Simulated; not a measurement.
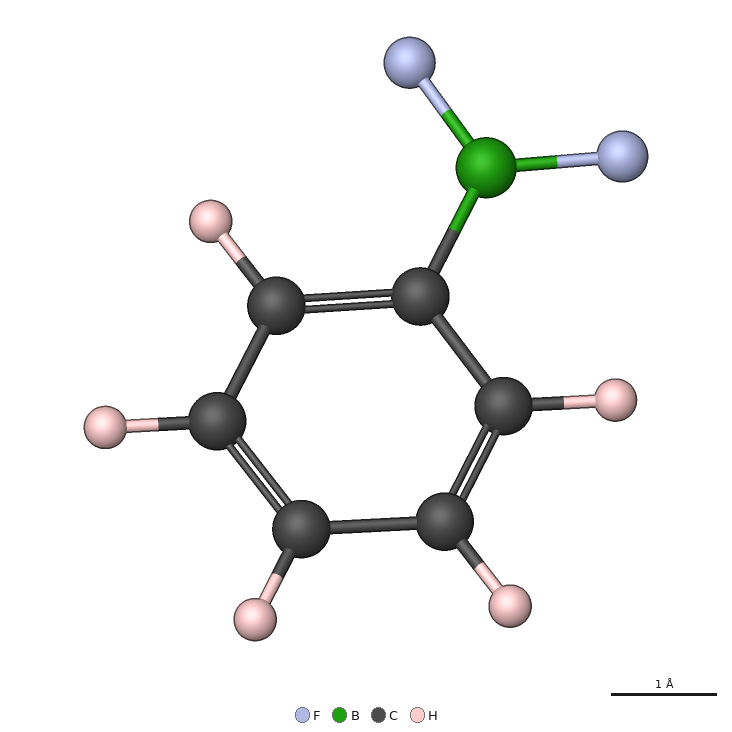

The structure as it stands in the input.

Input:

```yaml
crystal:
  periodic: [false, false, false]
  atoms:
    - {symbol: F, position_ang: [-1.057009, -2.865656, -1.218933]}
    - {symbol: B, position_ang: [-0.601232, -2.314525, -0.105129]}
    - {symbol: F, position_ang: [-0.495579, -3.111771, 0.946191]}
    - {symbol: C, position_ang: [-0.213826, -0.822419, -0.035976]}
    - {symbol: C, position_ang: [-0.333409, -0.002430, -1.161208]}
    - {symbol: C, position_ang: [0.013744, 1.336427, -1.100784]}
    - {symbol: C, position_ang: [0.485963, 1.873565, 0.089019]}
    - {symbol: C, position_ang: [0.611232, 1.073885, 1.216831]}
    - {symbol: C, position_ang: [0.263404, -0.264645, 1.153128]}
    - {symbol: H, position_ang: [-0.702616, -0.423871, -2.089778]}
    - {symbol: H, position_ang: [-0.082556, 1.964092, -1.979135]}
    - {symbol: H, position_ang: [0.758090, 2.922090, 0.137644]}
    - {symbol: H, position_ang: [0.980287, 1.497057, 2.143902]}
    - {symbol: H, position_ang: [0.360607, -0.890999, 2.033130]}
basis:
  gaussian: {orbitals: def2-SVP}
hamiltonian: {xc: {name: r2SCAN}}
md: {timestep: 0.5 fs, n_steps: 50, ensemble: nve, temperature: 500, initial_velocities: maxwell_boltzmann, seed: 929}
```

It was started with:

```sh
dft run in.yaml --threads 2 --pin off --events-out ev --progress --plain --max-ram 31744MiB --backend cpu
```

Result (its end):

```
mean field -12400.98873148 eV, -455.7279301898 hartree, gradient 2.7e-5 eV, S^2 0.000000; 1 other end points of the search recorded, 0 dependent functions left out
the calculation of the forces begins
reference -12400.98874243 eV, -455.7279305923 hartree; 32, 32 occupied and 119, 119 virtual orbitals, 1688 factors
md step    50: t =    25.00 fs  T =   214.4 K  F+E_penalty+E_count = -12400.98873148 eV  E_kin = 0.332530 eV  conserved = -12400.65620195 eV  (51 SCF iters)
Total energy: -12400.98874243 eV, -455.7279305923 hartree
Atom 0 at    -1.167727    -2.840963    -1.195988 Å, force     0.057427    -0.234070    -0.017522 eV/Å
Atom 1 at    -0.571984    -2.319839    -0.140044 Å, force     0.365281     0.794740     0.680798 eV/Å
Atom 2 at    -0.484923    -3.023220     0.987338 Å, force    -0.174446    -0.411611    -0.402886 eV/Å
Atom 3 at    -0.063145    -0.832874    -0.089664 Å, force    -1.221768    -3.006015    -2.408810 eV/Å
Atom 4 at    -0.201787    -0.060899    -1.238005 Å, force    -0.273464     1.948051    -0.214824 eV/Å
Atom 5 at     0.004187     1.353391    -1.105973 Å, force    -0.601179    -2.194440    -0.451566 eV/Å
Atom 6 at     0.366718     1.880928     0.116841 Å, force     0.853975    -0.427697     2.458447 eV/Å
Atom 7 at     0.547495     1.049025     1.291329 Å, force     0.181516    -0.753553    -2.096967 eV/Å
Atom 8 at     0.323524    -0.346761     1.105545 Å, force     0.715363     2.392064     3.734666 eV/Å
Atom 9 at    -0.588204    -0.504804    -2.191019 Å, force     0.429856     0.356801     0.716354 eV/Å
Atom 10 at    -0.234801     1.950320    -1.967278 Å, force     0.180751     0.720652    -0.451071 eV/Å
Atom 11 at     0.588085     2.937799     0.257950 Å, force    -0.179978     0.318580    -0.262947 eV/Å
Atom 12 at     0.976208     1.396318     2.247169 Å, force    -0.445622     0.264840    -0.360179 eV/Å
Atom 13 at     0.358824    -0.982571     2.029806 Å, force     0.112287     0.231660    -0.923494 eV/Å
Dipole moment:     0.092971     0.369393    -0.007755 e Å
```

The calculation finished and met its thresholds.

The run behind this (14 atoms in its input) took 4.2 min of wall time on 2 threads of AMD EPYC 7R13. The host was shared, so the time is rough. The program was a development build.
